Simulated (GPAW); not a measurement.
# Convergence calculation, with input and output: CHP

The run: convergence calculation of CHP (methylidynephosphane). Method and program: PBE/real-space grid, RKS, scalar-relativistic datasets (GPAW 26.7.0).

The geometry comes from this level: GFN2-xTB.

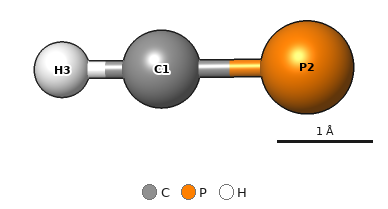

*The structure (ball-and-stick view, seen on its broad side; atoms are numbered from 1 in the order of the input).*

**Input (mol.py)**
```python
import numpy as np
from ase import Atoms
from ase.units import Bohr, Debye
from gpaw import GPAW

positions_bohr = np.array(
              [[ -0.259081,   0.113081,  -0.125553],
               [  2.171711,  -0.968825,   1.085100],
               [ -1.912630,   0.855744,  -0.959546]])
atoms = Atoms(['C', 'P', 'H'], positions=positions_bohr * Bohr)

energies, dipoles, levels = [], [], []
for vacuum in [2.0, 2.5, 3.0, 3.5, 4.0, 5.0]:
    atoms.center(vacuum=vacuum)
    gpaw_calc = GPAW(mode='fd',
                     h=0.18,
                     occupations={'name': 'fermi-dirac', 'width': 0.02},
                     xc='PBE',
                     maxiter=120,
                     txt=f'vacuum_{vacuum}.txt')
    atoms.calc = gpaw_calc
    energies.append(atoms.get_potential_energy())
    dipoles.append(np.linalg.norm(atoms.get_dipole_moment()) / Debye)
    levels.append(gpaw_calc.get_homo_lumo())
    print(f'vacuum = {vacuum}: E = {energies[-1]:.4f} eV, dipole = {dipoles[-1]:.3f} D, HOMO = {levels[-1][0]:.3f} eV, {gpaw_calc.get_number_of_iterations()} iterations')
```

Hardware: 1 thread of Intel Xeon @ 2.50GHz (Skylake/Cascade Lake), 192 GiB of memory available, shared host.

Launch command:
```bash
python3 -u mol.py | tee mol.out
```

**What the program printed**
```
vacuum = 2.0: E = -13.2529 eV, dipole = 1.477 D, HOMO = -5.578 eV, 13 iterations
vacuum = 2.5: E = -15.0407 eV, dipole = 0.259 D, HOMO = -6.595 eV, 14 iterations
vacuum = 3.0: E = -15.4235 eV, dipole = 0.190 D, HOMO = -6.912 eV, 14 iterations
vacuum = 3.5: E = -15.5029 eV, dipole = 0.310 D, HOMO = -7.006 eV, 14 iterations
vacuum = 4.0: E = -15.5194 eV, dipole = 0.346 D, HOMO = -7.032 eV, 14 iterations
vacuum = 5.0: E = -15.5230 eV, dipole = 0.357 D, HOMO = -7.040 eV, 14 iterations
```

**Key numbers**

```tsv
quantity	value
outcome	converged
wall time	73 s
peak memory	0.67 GiB
```
